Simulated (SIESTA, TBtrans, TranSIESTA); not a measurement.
# Green-function transport: 4 layers of MgO(001) between W(100) leads (partly relaxed at zero bias, lead layers held), part 3 of 3

A study of how the conductance of 4 layers of MgO(001) between W(100) leads (partly relaxed at zero bias, lead layers held) changes with the level of theory. The current runs along the third cell vector; the first and last atoms are layers of the leads.

SIESTA 5.4.2, TranSIESTA 5.4.2 and TBtrans 5.4.2; PBE, numerical atomic orbitals (DZP), PseudoDojo norm-conserving files converted to PSML; periodic bulk run (the session's first sound run).

So far, conductance (G₀): step 6 (transmission at zero bias) 0.00108; step 8 (case basis SZP, periodic cell) 0.00108. Also open channels of the lead: step 6 1.35.

### Step 10. Transmission at zero bias

This step: LDA, numerical atomic orbitals (DZP), PseudoDojo norm-conserving files converted to PSML; Hamiltonian of the periodic cell between leads' self-energies (TBtrans 5.4.2).

Contents of TBT.fdf:

```
TS.Voltage 0 eV
TBT.HS DEV.TSHS
%block TBT.k
  16 0 0 0.0
  0 16 0 0.0
  0 0 1 0.0
%endblock TBT.k
%block TBT.Contour.line
  from -0.62 eV to 0.62 eV
  delta 0.04 eV
  method mid-rule
%endblock TBT.Contour.line
TBT.T.Bulk true
TBT.DOS.Gf true
TBT.T.Eig 0
TBT.Elecs.Eta 0.0001 eV
%include DEV.fdf
```

The run is started by

```console
$ OMP_NUM_THREADS=1 mpirun -n 4 tbtrans TBT.fdf > lda.tbt0.out
```

What it wrote:

```text
[set-up: chosen lines alone; mixer, timer, moment and ruler lines and repeats of a warning are left out throughout]
                           *  WELCOME TO TBtrans  *
reinit: Reading from file TBT.fdf
reinit: System Label: DEV
tbt: Number of transport k-points = 130
tbt: Electronic temperature (reference)             =  300.0000 K
tbt: No applied bias
tbt:           >> Electrodes <<
tbt: >> Left
tbt:   Chemical shift                               =    0.000000 eV
tbt:   Electronic temperature                       =  300.000000 K
[...]
tbt:   Chemical shift                               =    0.000000 eV
tbt:   Electronic temperature                       =  300.000000 K
tbt:   Electrode self-energy imaginary Eta          =  0.1000E-03 eV
ts:              >> TBtrans contour <<
 Left principal cell is perfect!
 Right principal cell is perfect!
Region (12): [A]-device
  [ 5 -- 16 ]
  [ 1 -- 4 ]
  [ 17 -- 20 ]
  [ 12 -- 16 ]
Region (3): [TRI] device region
tbt: [memory] sum of electrode and sparse: 9.209 MB
tbt: Estimated file size of DEV.TBT.nc: 4.912 MB
[...]
Currents (ensure entire Fermi function window):
Left -> Right, V [V] / I [A]:  0.00000     V /  0.00000     A
Left -> Right, V [V] / P [W]:  0.00000     V /  0.00000     W
```

Elapsed: 54 s, on 4 MPI ranks of Arm Neoverse V1, shared host; peak memory 0.21 GiB.

One spin. Table of transmission by energy, zero at the Fermi level:

```tsv
energy (eV)	transmission
-0.600	0.00105
-0.520	2.5e-4
-0.400	0.0164
-0.360	0.0238
-0.320	0.00708
-0.240	4.2e-4
-0.120	1.5e-4
-0.040	2.4e-4
0.000	6.5e-4
0.040	0.00188
0.120	0.0175
0.240	0.0126
0.280	0.0204
0.320	0.0172
0.400	0.0121
0.520	0.0184
0.600	0.0240
```

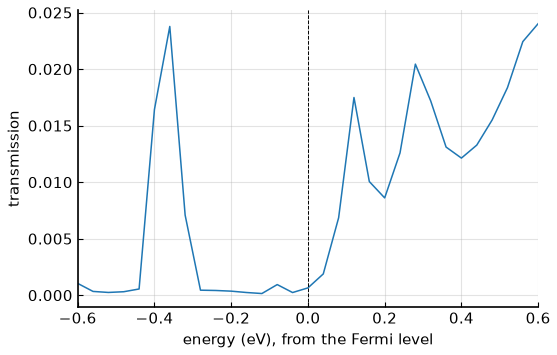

Transmission against energy.

The conductance is 0.00149 G0, 38 % over that of the case periodic cell. That is a thermal mean; T at the Fermi level itself gives 6.5e-4 G0, and T(E) is not smooth near it. The layers next to the electrodes carry up to 4.8 times the density of states of their neighbours, as a mean over the energy window, which a clean join to the bulk electrodes would not give, so these densities of states aren't the junction's own. In two junctions of this kind that were run again with their own Hamiltonian in the electrode layers, the excess vanished and the conductance moved by 4 and 5 % (one of them with a smaller broadening too); single k-points can move more. Per area that is a resistance of 0.876 Ω µm².

### Step 11. The junction at zero bias

This step: PBE, numerical atomic orbitals (DZP), PseudoDojo norm-conserving files converted to PSML; periodic run of the junction (SIESTA 5.4.2).

 The transverse mesh named in this case acts in the transmission step alone.

Contents of DEV.fdf:

```
SystemLabel DEV
NumberOfAtoms 20
NumberOfSpecies 3
%block ChemicalSpeciesLabel
  1 74 W
  2 8 O
  3 12 Mg
%endblock ChemicalSpeciesLabel
LatticeConstant 1.0 Ang
%block LatticeVectors
  3.180000 0.000000 0.000000
  0.000000 3.180000 0.000000
  0.000000 0.000000 28.040000
%endblock LatticeVectors
AtomicCoordinatesFormat Ang
%block AtomicCoordinatesAndAtomicSpecies
  0.000000 0.000000 0.795000 1
  1.590000 1.590000 2.385000 1
  0.000000 0.000000 3.975000 1
  1.590000 1.590000 5.565000 1
  0.000000 0.000000 7.219739 1
  1.590000 1.590000 8.706772 1
  1.590000 1.590000 10.944845 2
  0.000000 0.000000 10.878028 3
  0.000000 0.000000 12.980797 2
  1.590000 1.590000 12.993755 3
  1.590000 1.590000 15.059138 2
  0.000000 0.000000 15.046403 3
  0.000000 0.000000 17.095143 2
  1.590000 1.590000 17.161970 3
  0.000000 0.000000 19.333109 1
  1.590000 1.590000 20.820336 1
  0.000000 0.000000 22.475000 1
  1.590000 1.590000 24.065000 1
  0.000000 0.000000 25.655000 1
  1.590000 1.590000 27.245000 1
%endblock AtomicCoordinatesAndAtomicSpecies
XC.Functional GGA
XC.Authors PBE
PAO.BasisSize DZP
PAO.EnergyShift 0.01 Ry
PAO.SplitNorm 0.15
Mesh.Cutoff 300 Ry
ElectronicTemperature 300 K
Spin non-polarized
MaxSCFIterations 200
SCF.MustConverge true
SCF.DM.Tolerance 0.0001
SCF.H.Tolerance 0.001 eV
SCF.Mixer.Method Pulay
SCF.Mixer.Weight 0.05
SCF.Mixer.History 10
WriteMullikenPop 1
%block kgrid.MonkhorstPack
  8 0 0 0.0
  0 8 0 0.0
  0 0 2 0.0
%endblock kgrid.MonkhorstPack
%block TS.Elecs
  Left
  Right
%endblock TS.Elecs
%block TS.Elec.Left
  HS ELEC.TSHS
  DM-init bulk
  chemical-potential Left
  semi-inf-direction -A3
  electrode-position 1
  bulk true
  Eta 0.0001 eV
  Out-of-core true
  tbt.Out-of-core false
%endblock TS.Elec.Left
%block TS.Elec.Right
  HS ELEC.TSHS
  DM-init bulk
  chemical-potential Right
  semi-inf-direction +A3
  electrode-position end -1
  bulk true
  Eta 0.0001 eV
  Out-of-core true
  tbt.Out-of-core false
%endblock TS.Elec.Right
%block TS.ChemPots
  Left
  Right
%endblock TS.ChemPots
%block TS.ChemPot.Left
  mu V/2
  contour.eq
    begin
      C-Left
      T-Left
    end
%endblock TS.ChemPot.Left
%block TS.Contour.C-Left
  part circle
  from -100.0 eV + V/2 to -10 kT + V/2
  points 40
  method g-legendre
%endblock TS.Contour.C-Left
%block TS.Contour.T-Left
  part tail
  from prev to inf
  points 10
  method g-fermi
%endblock TS.Contour.T-Left
%block TS.ChemPot.Right
  mu -V/2
  contour.eq
    begin
      C-Right
      T-Right
    end
%endblock TS.ChemPot.Right
%block TS.Contour.C-Right
  part circle
  from -100.0 eV - V/2 to -10 kT - V/2
  points 40
  method g-legendre
%endblock TS.Contour.C-Right
%block TS.Contour.T-Right
  part tail
  from prev to inf
  points 10
  method g-fermi
%endblock TS.Contour.T-Right
TS.Elecs.Neglect.Principal true
TS.Contours.Eq.Pole 2.5 eV
%block TS.Contours.nEq
  neq
%endblock TS.Contours.nEq
%block TS.Contour.nEq.neq
  part line
  from -|V|/2 - 5 kT to |V|/2 + 5 kT
  delta 0.02 eV
  method mid-rule
%endblock TS.Contour.nEq.neq
Diag.ParallelOverK true
SaveElectrostaticPotential true
DM.UseSaveDM true
SolutionMethod diagon
TS.HS.Save true
```

The run is started by

```console
$ OMP_NUM_THREADS=1 mpirun -n 4 siesta DEV.fdf > dense.scf0.out
```

What it wrote:

```text
[...]
initatomlists: Number of atoms, orbitals, and projectors:     20   316   468
siesta: k-grid: Number of k-points = 77
Attempting to read DM from file... Failed...
InitMesh: MESH = 36 x 36 x 300 = 388800
[...]
iscf     Eharris(eV)        E_KS(eV)     FreeEng(eV)     dDmax    Ef(eV) dHmax(eV)
[...]
scf:   23   -33027.298749   -33027.298746   -33027.318662  0.000081 -3.043240  0.004505
   scf:   24   -33027.298755   -33027.298751   -33027.318663  0.000108 -3.043309  0.003137
   scf:   25   -33027.298759   -33027.298755   -33027.318663  0.000077 -3.043299  0.001639
   scf:   26   -33027.298765   -33027.298760   -33027.318664  0.000067 -3.043220  0.000792
[...]
SCF Convergence by DM+H criterion
max |DM_out - DM_in|         :     0.0000669400
max |H_out - H_in|      (eV) :     0.0007923262
SCF cycle converged after 26 iterations
siesta:         Total =  -33027.298760
siesta:         Fermi =      -3.043220
Job completed
```

Run time: 1.7 min. Hardware: 4 MPI ranks; peak memory 1.1 GiB.

The potential energy less E_F, planar mean oscillates, so the rows of the table below give means over windows of 2 Å about each position, cut where the curve ends. Its first 14 maxima inside the range that stand out by 2 % of the span (Å: eV): 1.6: -9.21, 3.2: -9.15, 4.8: -9.07, 6.4: -7.98, 7.9: -10.7, 9.9: -1.75, 12.0: -1.42, 14.0: -1.70, 16.1: -1.42, 18.1: -1.76, 20.1: -10.7, 21.7: -7.98, 23.3: -9.07, 24.9: -9.15. Its first 14 minima: 0.8: -31.6, 2.4: -31.6, 4.0: -31.5, 5.6: -31.4, 7.2: -31.5, 8.7: -31.3, 10.9: -17.2, 13.0: -17.3, 15.0: -17.3, 17.1: -17.2, 19.3: -31.3, 20.8: -31.5, 22.4: -31.4, 24.0: -31.5.

Electrostatic, planar mean. The potential energy less E_F, planar mean by z; means over each step:

```tsv
z (Å)	potential energy less E_F, planar mean (eV)
0	-21.5
2	-19.1
4	-17.4
6	-18.4
8	-22.4
10	-8.14
12	-7.20
14	-7.43
16	-7.21
18	-8.04
20	-22.3
22	-18.7
24	-17.4
26	-18.8
```

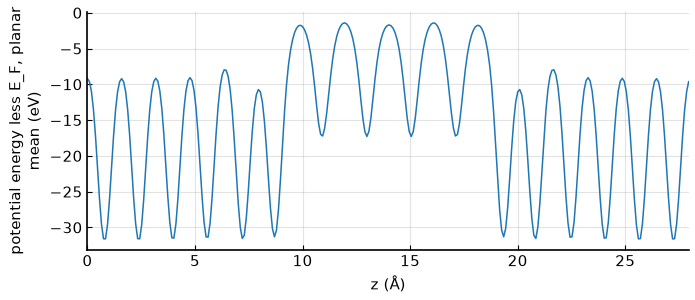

Potential energy less E_F, planar mean against z.

Counted from each run's Fermi level, the end layer's on-site energies lie 0.087 eV from those of the bulk electrode, a step that scatters a little. The largest force on an atom between the electrode layers is 0.55 eV/Å.

### Step 12. T(E) at 0 V (run 2)

This step: PBE, numerical atomic orbitals (DZP), PseudoDojo norm-conserving files converted to PSML; Hamiltonian of the periodic cell between leads' self-energies (TBtrans 5.4.2).

Edit TBT.fdf of step 10 so:

```diff
@@ -3,4 +3,4 @@
 %block TBT.k
-  16 0 0 0.0
-  0 16 0 0.0
+  32 0 0 0.0
+  0 32 0 0.0
   0 0 1 0.0
```

The run is started by

```console
$ OMP_NUM_THREADS=1 mpirun -n 4 tbtrans TBT.fdf > dense.tbt0.out
```

What it wrote:

```text
[set-up: chosen lines alone; mixer, timer, moment and ruler lines and repeats of a warning are left out throughout]
                           *  WELCOME TO TBtrans  *
reinit: Reading from file TBT.fdf
reinit: System Label: DEV
tbt: Number of transport k-points = 514
tbt: Electronic temperature (reference)             =  300.0000 K
tbt: No applied bias
tbt:           >> Electrodes <<
tbt: >> Left
tbt:   Chemical shift                               =    0.000000 eV
tbt:   Electronic temperature                       =  300.000000 K
[...]
tbt:   Chemical shift                               =    0.000000 eV
tbt:   Electronic temperature                       =  300.000000 K
tbt:   Electrode self-energy imaginary Eta          =  0.1000E-03 eV
ts:              >> TBtrans contour <<
 Left principal cell is perfect!
 Right principal cell is perfect!
Region (12): [A]-device
  [ 5 -- 16 ]
  [ 1 -- 4 ]
  [ 17 -- 20 ]
  [ 12 -- 16 ]
Region (3): [TRI] device region
tbt: [memory] sum of electrode and sparse: 9.204 MB
tbt: Estimated file size of DEV.TBT.nc: 19.410 MB
[...]
Currents (ensure entire Fermi function window):
Left -> Right, V [V] / I [A]:  0.00000     V /  0.00000     A
Left -> Right, V [V] / P [W]:  0.00000     V /  0.00000     W
```

The job ended after 3.4 min (4 MPI ranks; peak memory 0.22 GiB).

One spin. Transmission against energy, zero at the Fermi level:

```tsv
energy (eV)	transmission
-0.600	5.2e-4
-0.520	0.00212
-0.400	0.00437
-0.360	0.0159
-0.320	0.00225
-0.240	6.2e-5
-0.120	8.0e-5
-0.040	2.3e-4
0.000	4.3e-4
0.040	0.00226
0.120	0.00604
0.200	0.0179
0.240	0.0133
0.320	0.0227
0.400	0.0202
0.520	0.0231
0.600	0.0259
```

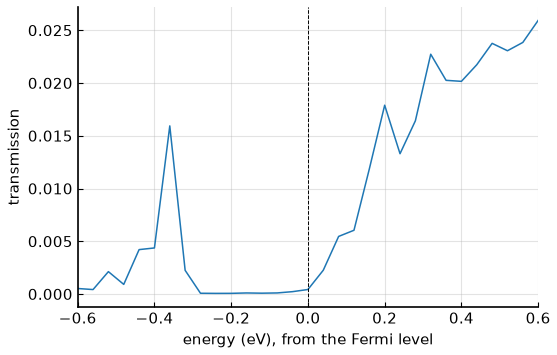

Transmission, plotted against energy.

The conductance is 0.00118 G0, 9.4 % over that of the case periodic cell. That is a thermal mean; T at the Fermi level itself gives 4.3e-4 G0. The layers next to the electrodes carry up to 3.1 times the density of states of their neighbours, as a mean over the energy window, which a clean join to the bulk electrodes would not give, so these densities of states aren't the junction's own. In two junctions of this kind that were run again with their own Hamiltonian in the electrode layers, the excess vanished and the conductance moved by 4 and 5 % (one of them with a smaller broadening too); single k-points can move more. Per area that is a resistance of 1.11 Ω µm².

### Step 13. Levels compared

This step: transmission of one junction over levels of basis, functional and code, with cost (SIESTA post-processed).

The levels are set side by side. They share one geometry, unless a row names other leads, so they differ by the settings that each row names.

Times from shared hosts. Ladder, by row:

```tsv
level	program	T at E_F, sum over listed spins	conductance (G0)	r.m.s. of T(E) from the first row	core-minutes, all zero-bias steps
periodic cell	TBtrans	4.30e-4	0.001079	0	11.05
basis SZP, periodic cell	TBtrans	4.01e-4	0.001081	0.00306	5.12
functional LDA, periodic cell	TBtrans	6.48e-4	0.00149	0.005203	11.04
periodic cell, transverse k mesh 32×32	TBtrans	4.29e-4	0.001181	0.004593	21.36
```

1e-10 stands for smaller values and for energies where a level's lead has no channel. Transmission against energy, zero at the Fermi level:

```tsv
energy (eV)	periodic cell	basis SZP, periodic cell	functional LDA, periodic cell	periodic cell, transverse k mesh …
-0.600	6.7e-4	6.4e-5	0.00105	5.2e-4
-0.440	1.5e-4	9.8e-5	5.5e-4	0.00421
-0.360	0.00271	1.6e-4	0.0238	0.0159
-0.280	5.8e-5	0.00235	4.5e-4	7.3e-5
-0.160	2.9e-5	9.9e-5	2.4e-4	1.0e-4
0.000	4.3e-4	4.0e-4	6.5e-4	4.3e-4
0.160	0.0160	0.00632	0.0101	0.0119
0.280	0.0154	0.0197	0.0204	0.0164
0.320	0.0208	0.0142	0.0172	0.0227
0.440	0.0127	0.0107	0.0133	0.0217
0.600	0.0240	0.0243	0.0240	0.0259
```

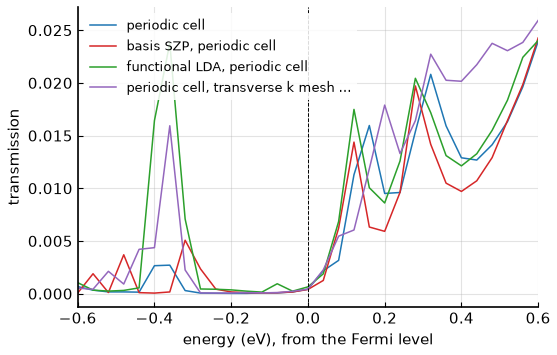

Transmission against energy.

### Step 14. Outcome

- conductance, periodic cell: 0.00108 G₀
- conductance, basis SZP, periodic cell: 0.00108 G₀
- conductance, functional LDA, periodic cell: 0.00149 G₀
- conductance, periodic cell, transverse k mesh 32×32: 0.00118 G₀

What this shows: The conductance is 0.00108 G0 by periodic cell and spans 0.00108 (periodic cell) to 0.00149 G0 (functional LDA, periodic cell) over the 4 levels of the ladder counted here; side tests aren't counted. So the choice matters moderately. In the case periodic cell the junction passes 0.081 % of what the lead's channels allow, which is tunnelling. A band edge or a sharp feature lies within a few thermal energies of the Fermi level, so the conductance differs from T(E_F), and it and the thermopower move with small shifts of the levels. Among rungs that give a conductance the cost spans 5.1 to 21 core-minutes on shared hosts, where costs within about 30 % count as alike and the number of cycles enters too; among the ladder's rungs the cheapest within 10 % of the conductance by periodic cell is basis SZP, periodic cell, a match at the Fermi level that need not hold over the whole curve. The relaxation did not reach its force limit, so the geometry of all these runs is only partly relaxed. In the case functional LDA, periodic cell T(E) doesn't run one way near the Fermi level; it lies from 2.4e-4 to 0.0069 within 0.08 eV. T(E) is not on one transverse mesh throughout (16×16 and 32×32), so differences between cases hold the meshes' errors too. The join to the bulk electrodes is poor in 2 of the transmission runs shown, as the density of states beside them shows, so differences of a few per cent between cases aren't significant. The barrier is strained to the lead's lattice, with one termination and registry; semilocal functionals give it too small a gap. Spin-orbit coupling is left out. Of the session's 16 records, 4 are not shown: repeated electrode runs and relaxations, cycles of the same form as earlier ones, some side tests of settings, or summaries that rest on unsound runs.

[Logs are printed without paths, hosts, clocks, repeated set-up lines and the standing remarks that a program may print on its own settings, such as how far it seeks lower states.]

[Hosts, paths, dates, database ids (printed as entryN), source tags and the programs' standing remarks are cut or masked in the printed files.]

[The hand estimate by Mott's formula is printed only where it lies within 25 % of the full integral.]
